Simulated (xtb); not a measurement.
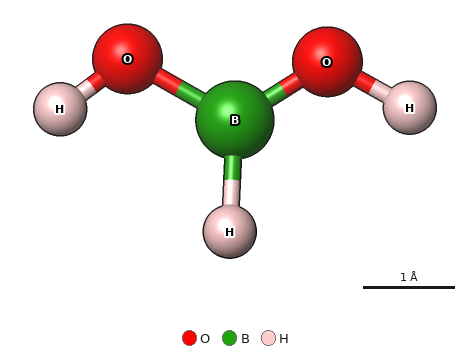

*The structure as given in the input (ball-and-stick view, seen at a tilt).*

Bond lengths as drawn: B–H 1.27 Å, B–O 1.21 to 1.37 Å and H–O 0.95 to 1.04 Å.

# Geometry relaxation, with input and output: BH3O2 (part 1 of 3)

- system: BH3O2
- method: GFN2-xTB (xtb 6.7.1 later snapshot)

What the program printed:
```
* xtb version 6.7.1
   ID    Z sym.   atoms
    1    8 O      1, 3
    2    5 B      2
    3    1 H      4-6

           -------------------------------------------------
          |                Calculation Setup                |
           -------------------------------------------------

          program call               : xtb struc.xyz --gfn 2 --input input.inp --opt tight
          coordinate file            : struc.xyz
          omp threads                :                     1

           -------------------------------------------------
          |                 G F N 2 - x T B                 |
           -------------------------------------------------

      * Hamiltonian:
        H0-scaling (s, p, d)           1.850000    2.230000    2.230000
        zeta-weighting                 0.500000
      * Dispersion:
        s8                             2.700000
        a1                             0.520000
        a2                             5.000000
        s9                             5.000000
      * Repulsion:
        kExp                           1.500000    1.000000
        rExp                           1.000000
      * Coulomb:
        alpha                          2.000000
        third order                    shell-resolved
        anisotropic                    true
        a3                             3.000000
        a5                             4.000000
        cn-shift                       1.200000
        cn-exp                         4.000000
        max-rad                        5.000000

          ...................................................
          :                      SETUP                      :
          :.................................................:
          :  # basis functions                  15          :
          :  # atomic orbitals                  15          :
          :  # shells                            9          :
          :  # electrons                        18          :
          :  max. iterations                   250          :
          :  Hamiltonian                  GFN2-xTB          :
          :  restarted?                      false          :
          :  GBSA solvation                  false          :
          :  PC potential                    false          :
          :  electronic temp.          300.0000000     K    :
          :  accuracy                    1.0000000          :
          :  -> integral cutoff          0.2500000E+02      :
          :  -> integral neglect         0.1000000E-07      :
          :  -> SCF convergence          0.1000000E-05 Eh   :
          :  -> wf. convergence          0.1000000E-03 e    :
          :  Broyden damping             0.4000000          :
          :  net charge                          0          :
          :  unpaired electrons                  0          :
          ...................................................

 iter      E             dE          RMSdq      gap      omega  full diag
   1    -10.9253371 -0.109253E+02  0.917E+00    9.21       0.0  T
   2    -11.0303537 -0.105017E+00  0.560E+00    7.38       1.0  T
   3    -11.0355253 -0.517155E-02  0.213E+00    7.90       1.0  T
   4    -11.0378058 -0.228047E-02  0.680E-01    7.71       1.0  T
   5    -11.0365791  0.122670E-02  0.609E-01    8.04       1.0  T
   6    -11.0392068 -0.262772E-02  0.591E-02    7.84       1.0  T
   7    -11.0392155 -0.868564E-05  0.206E-02    7.85       2.0  T
   8    -11.0392169 -0.143185E-05  0.213E-03    7.85      19.2  T
   9    -11.0392169  0.418615E-08  0.165E-03    7.85      24.8  T
  10    -11.0392169 -0.117638E-07  0.386E-04    7.85     105.8  T
  11    -11.0392169 -0.530518E-09  0.137E-04    7.85     298.8  T

   *** convergence criteria satisfied after 11 iterations ***

         #    Occupation            Energy/Eh            Energy/eV
      -------------------------------------------------------------
         1        2.0000           -0.7031943             -19.1349
       ...           ...                  ...                  ...
         3        2.0000           -0.6125104             -16.6673
         4        2.0000           -0.5452344             -14.8366
         5        2.0000           -0.5354562             -14.5705
         6        2.0000           -0.5211600             -14.1815
         7        2.0000           -0.5003045             -13.6140
         8        2.0000           -0.4506581             -12.2630
         9        2.0000           -0.4144828             -11.2787 (HOMO)
        10                         -0.1259199              -3.4265 (LUMO)
        11                         -0.0164633              -0.4480
        12                          0.1703635               4.6358
        13                          0.2121502               5.7729
        14                          0.4692578              12.7692
        15                          0.8545842              23.2544
      -------------------------------------------------------------
                  HL-Gap            0.2885629 Eh            7.8522 eV
             Fermi-level           -0.2702014 Eh           -7.3526 eV

 SCC (total)                   0 d,  0 h,  0 min,  0.002 sec
 SCC setup                      ...        0 min,  0.000 sec (  2.648%)
 Dispersion                     ...        0 min,  0.000 sec (  1.084%)
 classical contributions        ...        0 min,  0.000 sec (  0.303%)
 integral evaluation            ...        0 min,  0.000 sec ( 11.119%)
 iterations                     ...        0 min,  0.001 sec ( 61.461%)
 molecular gradient             ...        0 min,  0.000 sec ( 18.434%)
 printout                       ...        0 min,  0.000 sec (  4.377%)

         :::::::::::::::::::::::::::::::::::::::::::::::::::::
         ::                     SUMMARY                     ::
         :::::::::::::::::::::::::::::::::::::::::::::::::::::
         :: total energy             -10.947117628506 Eh    ::
         :: gradient norm              0.255905564193 Eh/a0 ::
         :: HOMO-LUMO gap              7.852197204648 eV    ::
         ::.................................................::
         :: SCC energy               -11.039216889710 Eh    ::
         :: -> isotropic ES            0.074683414305 Eh    ::
         :: -> anisotropic ES          0.001322280602 Eh    ::
         :: -> anisotropic XC         -0.001571414821 Eh    ::
         :: -> dispersion             -0.001638711055 Eh    ::
         :: repulsion energy           0.092099261204 Eh    ::
         :: add. restraining           0.000000000000 Eh    ::
         :: total charge               0.000000000000 e     ::
         :::::::::::::::::::::::::::::::::::::::::::::::::::::

      -----------------------------------------------------------
     |                   =====================                   |
     |                        A N C O P T                        |
     |                   =====================                   |
     |               Approximate Normal Coordinate               |
     |                Rational Function Optimizer                |
      -----------------------------------------------------------

          ...................................................
          :                      SETUP                      :
          :.................................................:
          :   optimization level             tight          :
          :   max. optcycles                   200          :
          :   ANC micro-cycles                  20          :
          :   degrees of freedom                12          :
          :.................................................:
          :   RF solver                   davidson          :
          :   write xtbopt.log                true          :
          :   linear?                        false          :
          :   energy convergence         0.1000000E-05 Eh   :
          :   grad. convergence          0.8000000E-03 Eh/α :
          :   maximum RF displ.          1.0000000          :
          :   Hlow (freq-cutoff)         0.1000000E-01      :
          :   Hmax (freq-cutoff)         5.0000000          :
          :   S6 in model hess.         20.0000000          :
          ...................................................

generating ANC from exact Hessian ...
Using Swart-Hessian
 Shifting diagonal of input Hessian by    4.4612028057016600E-003
 Lowest  eigenvalues of input Hessian
    0.000000    0.000000    0.000000    0.000000    0.000000    0.000000
    0.010000    0.017801    0.022992    0.177588    0.210398    0.385357
    0.571284    0.728026    0.975869    1.073577    1.319547    1.534079
 Highest eigenvalues
    0.571284    0.728026    0.975869    1.073577    1.319547    1.534079

........................................................................
.............................. CYCLE    1 ..............................
........................................................................

 iter      E             dE          RMSdq      gap      omega  full diag
   1    -11.0392169 -0.110392E+02  0.247E-05    7.85       0.0  T
   2    -11.0392169 -0.248868E-11  0.660E-06    7.85    6183.6  T
   3    -11.0392169 -0.255795E-12  0.364E-06    7.85   11219.7  T
     SCC iter.                  ...        0 min,  0.000 sec
     gradient                   ...        0 min,  0.000 sec
 * total energy  :   -10.9471176 Eh     change       -0.1295035E-09 Eh
   gradient norm :     0.2559057 Eh/α   predicted     0.0000000E+00 (-100.00%)
   displ. norm   :     0.2313930 α      lambda       -0.4680451E-01
   maximum displ.:     0.1355979 α      in ANC's #12, #3, #11, ...

........................................................................
.............................. CYCLE    2 ..............................
........................................................................

 iter      E             dE          RMSdq      gap      omega  full diag
   1    -11.0411607 -0.110412E+02  0.817E-01    7.24       0.0  T
   2    -11.0426160 -0.145524E-02  0.385E-01    7.31       1.0  T
   3    -11.0426709 -0.548972E-04  0.224E-01    7.31       1.0  T
   4    -11.0426722 -0.134961E-05  0.441E-02    7.33       1.0  T
   5    -11.0426772 -0.504559E-05  0.185E-02    7.32       2.2  T
   6    -11.0426776 -0.367012E-06  0.604E-03    7.32       6.8  T
   7    -11.0426776 -0.117841E-07  0.133E-03    7.32      30.8  T
   8    -11.0426776 -0.816556E-09  0.468E-04    7.32      87.3  T
   9    -11.0426776 -0.487171E-09  0.727E-05    7.32     561.5  T
     SCC iter.                  ...        0 min,  0.001 sec
     gradient                   ...        0 min,  0.000 sec
 * total energy  :   -10.9701678 Eh     change       -0.2305014E-01 Eh
   gradient norm :     0.0276835 Eh/α   predicted    -0.2465528E-01 (   6.96%)
   displ. norm   :     0.4388081 α      lambda       -0.4629085E-02
   maximum displ.:     0.3150285 α      in ANC's #1, #2, #3, ...

........................................................................
.............................. CYCLE    3 ..............................
........................................................................

 iter      E             dE          RMSdq      gap      omega  full diag
   1    -11.0307806 -0.110308E+02  0.123E+00    6.61       0.0  T
   2    -11.0308418 -0.612011E-04  0.755E-01    6.63       1.0  T
   3    -11.0308499 -0.806112E-05  0.543E-02    6.62       1.0  T
   4    -11.0308542 -0.431240E-05  0.236E-02    6.63       1.7  T
   5    -11.0308553 -0.116714E-05  0.109E-02    6.63       3.7  T
   6    -11.0308554 -0.488028E-07  0.252E-03    6.63      16.2  T
   7    -11.0308554 -0.320161E-08  0.494E-04    6.63      82.7  T
   8    -11.0308554 -0.105004E-09  0.179E-04    6.63     228.7  T
     SCC iter.                  ...        0 min,  0.001 sec
     gradient                   ...        0 min,  0.000 sec
 * total energy  :   -10.9620920 Eh     change        0.8075736E-02 Eh
   gradient norm :     0.0621360 Eh/α   predicted    -0.2760212E-02 (-134.18%)
   displ. norm   :     0.3186059 α      lambda       -0.1695826E-01
   maximum displ.:     0.2382691 α      in ANC's #2, #1, #3, ...

........................................................................
.............................. CYCLE    4 ..............................
........................................................................

 iter      E             dE          RMSdq      gap      omega  full diag
   1    -11.0466485 -0.110466E+02  0.951E-01    7.31       0.0  T
   2    -11.0466734 -0.248840E-04  0.585E-01    7.29       1.0  T
   3    -11.0466742 -0.848338E-06  0.465E-02    7.31       1.0  T
   4    -11.0466824 -0.815981E-05  0.193E-02    7.29       2.1  T
   5    -11.0466825 -0.900908E-07  0.416E-03    7.30       9.8  T
   6    -11.0466825 -0.377187E-08  0.114E-03    7.30      35.8  T
   7    -11.0466825 -0.514198E-09  0.351E-04    7.30     116.2  T
   8    -11.0466825 -0.532498E-10  0.136E-04    7.30     299.2  T
     SCC iter.                  ...        0 min,  0.000 sec
     gradient                   ...        0 min,  0.000 sec
 * total energy  :   -10.9711849 Eh     change       -0.9092905E-02 Eh
   gradient norm :     0.0121262 Eh/α   predicted    -0.9339850E-02 (   2.72%)
   displ. norm   :     0.0861239 α      lambda       -0.4904981E-03
   maximum displ.:     0.0729047 α      in ANC's #1, #3, #6, ...

........................................................................
.............................. CYCLE    5 ..............................
........................................................................

 iter      E             dE          RMSdq      gap      omega  full diag
   1    -11.0458669 -0.110459E+02  0.136E-01    7.30       0.0  T
   2    -11.0458675 -0.578909E-06  0.833E-02    7.30       1.0  T
   3    -11.0458677 -0.175745E-06  0.620E-03    7.30       6.6  T
   4    -11.0458678 -0.766374E-07  0.330E-03    7.30      12.4  T
   5    -11.0458678 -0.517657E-08  0.117E-03    7.30      35.0  T
   6    -11.0458678 -0.671069E-09  0.252E-04    7.30     162.0  T
   7    -11.0458678 -0.343903E-10  0.565E-05    7.30     722.9  T
     SCC iter.                  ...        0 min,  0.000 sec
     gradient                   ...        0 min,  0.000 sec
 * total energy  :   -10.9714636 Eh     change       -0.2786813E-03 Eh
   gradient norm :     0.0078330 Eh/α   predicted    -0.2470683E-03 ( -11.34%)
   displ. norm   :     0.0578242 α      lambda       -0.2576291E-03
   maximum displ.:     0.0372897 α      in ANC's #2, #3, #6, ...

........................................................................
.............................. CYCLE    6 ..............................
........................................................................

 iter      E             dE          RMSdq      gap      omega  full diag
   1    -11.0471180 -0.110471E+02  0.121E-01    7.29       0.0  T
   2    -11.0471201 -0.206331E-05  0.738E-02    7.29       1.0  T
   3    -11.0471197  0.416247E-06  0.144E-02    7.29       2.8  T
   4    -11.0471204 -0.774189E-06  0.351E-03    7.29      11.6  T
   5    -11.0471205 -0.135149E-07  0.109E-03    7.29      37.6  T
   6    -11.0471205 -0.181757E-09  0.242E-04    7.29     168.5  T
   7    -11.0471205 -0.241496E-10  0.541E-05    7.29     754.5  T
     SCC iter.                  ...        0 min,  0.000 sec
     gradient                   ...        0 min,  0.000 sec
 * total energy  :   -10.9715953 Eh     change       -0.1316449E-03 Eh
   gradient norm :     0.0050709 Eh/α   predicted    -0.1292470E-03 (  -1.82%)
   displ. norm   :     0.0260315 α      lambda       -0.7231359E-04
   maximum displ.:     0.0135259 α      in ANC's #2, #6, #5, ...

........................................................................
.............................. CYCLE    7 ..............................
........................................................................

 iter      E             dE          RMSdq      gap      omega  full diag
   1    -11.0470455 -0.110470E+02  0.493E-02    7.29       0.0  T
   2    -11.0470460 -0.511790E-06  0.308E-02    7.29       1.3  T
   3    -11.0470459  0.704844E-07  0.641E-03    7.29       6.4  T
   4    -11.0470460 -0.127753E-06  0.121E-03    7.29      33.7  T
   5    -11.0470460 -0.371206E-08  0.613E-04    7.29      66.5  T
   6    -11.0470460 -0.790834E-10  0.750E-05    7.29     544.7  T
     SCC iter.                  ...        0 min,  0.000 sec
     gradient                   ...        0 min,  0.000 sec
 * total energy  :   -10.9716447 Eh     change       -0.4944435E-04 Eh
   gradient norm :     0.0029888 Eh/α   predicted    -0.3618000E-04 ( -26.83%)
   displ. norm   :     0.0321898 α      lambda       -0.5333086E-04
   maximum displ.:     0.0191019 α      in ANC's #1, #5, #3, ...

........................................................................
.............................. CYCLE    8 ..............................
........................................................................

 iter      E             dE          RMSdq      gap      omega  full diag
   1    -11.0466350 -0.110466E+02  0.469E-02    7.29       0.0  T
   2    -11.0466354 -0.437429E-06  0.293E-02    7.28       1.4  T
   3    -11.0466354  0.607001E-07  0.585E-03    7.29       7.0  T
   4    -11.0466355 -0.107774E-06  0.121E-03    7.29      33.9  T
   5    -11.0466355 -0.367106E-08  0.544E-04    7.29      75.0  T
   6    -11.0466355 -0.447802E-10  0.639E-05    7.29     638.9  T
     SCC iter.                  ...        0 min,  0.000 sec
     gradient                   ...        0 min,  0.000 sec
 * total energy  :   -10.9716742 Eh     change       -0.2950478E-04 Eh
   gradient norm :     0.0023205 Eh/α   predicted    -0.2669348E-04 (  -9.53%)
   displ. norm   :     0.0103646 α      lambda       -0.1283328E-04
   maximum displ.:     0.0080322 α      in ANC's #5, #4, #3, ...
```

Timing: the xtb run behind this (6 atoms in its input) took 0.04 s of wall time on one thread of Arm Neoverse V1. Launch command: `xtb struc.xyz --gfn 2 --input input.inp --opt tight > run.log 2> xtb.err`. The host was shared with other jobs.
